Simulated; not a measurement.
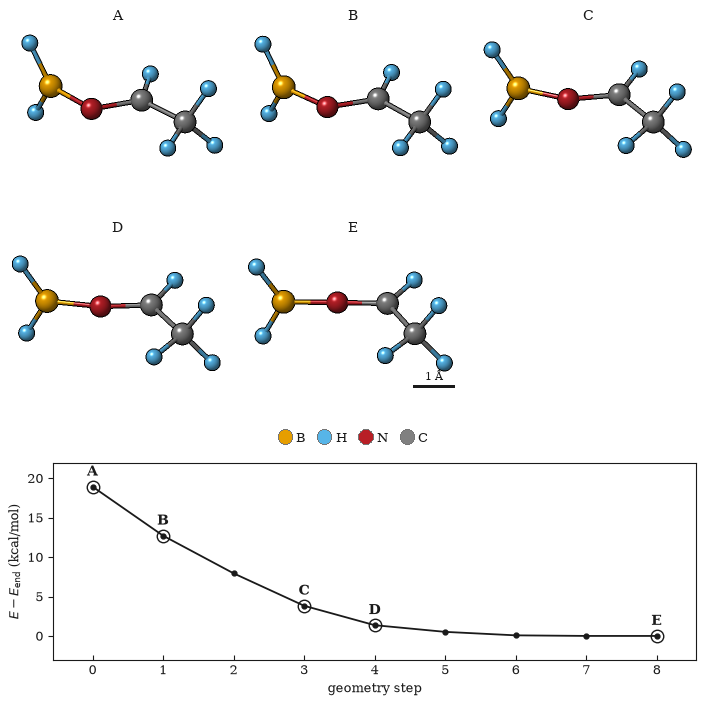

Frames of a relaxation of C2H6BN, marked on the history of the run. A ball-and-stick model, seen at a tilt.

The run was meant to prepare an end point of a later path (reaction) calculation, from a guessed geometry; whether the relaxed structure still is that end point isn't judged here.

All numbers below come from UKS LDA/def2-SVP.

The input:
```yaml
crystal:
  periodic: [false, false, false]
  atoms:
    - { symbol: B, position_ang: [0.483996, -2.047221, 0.085502] }
    - { symbol: H, position_ang: [-1.243442, -0.257278, 0.141431] }
    - { symbol: H, position_ang: [0.55437, -2.563093, 1.188443] }
    - { symbol: H, position_ang: [0.356646, -2.704377, -0.934204] }
    - { symbol: "N", position_ang: [0.676222, -0.605719, -0.029768] }
    - { symbol: C, position_ang: [-0.277016, 0.227919, 0.011644] }
    - { symbol: C, position_ang: [-0.151449, 1.693652, -0.09627] }
    - { symbol: H, position_ang: [-0.549158, 2.193155, 0.814216] }
    - { symbol: H, position_ang: [-0.760542, 2.083738, -0.940771] }
    - { symbol: H, position_ang: [0.910474, 1.979223, -0.240423] }
magnetization:
  spin_polarized: true
basis:
  gaussian: { orbitals: def2-SVP }
hamiltonian:
  xc: lda
relax:
  f_tol: 0.03
  max_steps: 50
```

Launched with:
```bash
dft run input.yaml --threads 2 --pin off --max-ram 3072MiB --backend cpu --events-out ev --progress --plain --runs-dir out
```

**What happens along the run?**

The largest move after the best rigid fit is that of N5, 0.78 Å. By element the largest moves are N 0.78 Å, H 0.74 Å, C 0.43 Å, B 0.16 Å. Among the contacts that change: B1–N5 1.459 → 1.348 Å, H2–C6 1.089 → 1.119 Å, N5–C6 1.267 → 1.254 Å, C6–C7 1.475 → 1.485 Å. Among the angles between lasting bonds that change: B1–N5–C6 123.3° → 179.5°, H2–C6–N5 112.2° → 118.8°, H2–C6–C7 121.8° → 116.4°. After 8 geometry steps the energy has fallen by 18.9 kcal/mol. Largest force component: 2.7 eV/Å at the start, 0.015 eV/Å at the end. Cost: 6 s on 2 threads of INTEL(R) XEON(R) PLATINUM 8581C CPU @ 2.10GHz (Emerald Rapids), with other jobs on the host, peak memory 0.15 GiB. From step 0 to 1: H2 moves most (0.16 Å), energy −6.22 kcal/mol. From step 1 to 3: N5 moves most (0.35 Å), energy −8.89 kcal/mol. From step 3 to 4: N5 moves most (0.19 Å), energy −2.46 kcal/mol. From step 4 to 8: N5 moves most (0.17 Å), energy −1.37 kcal/mol.
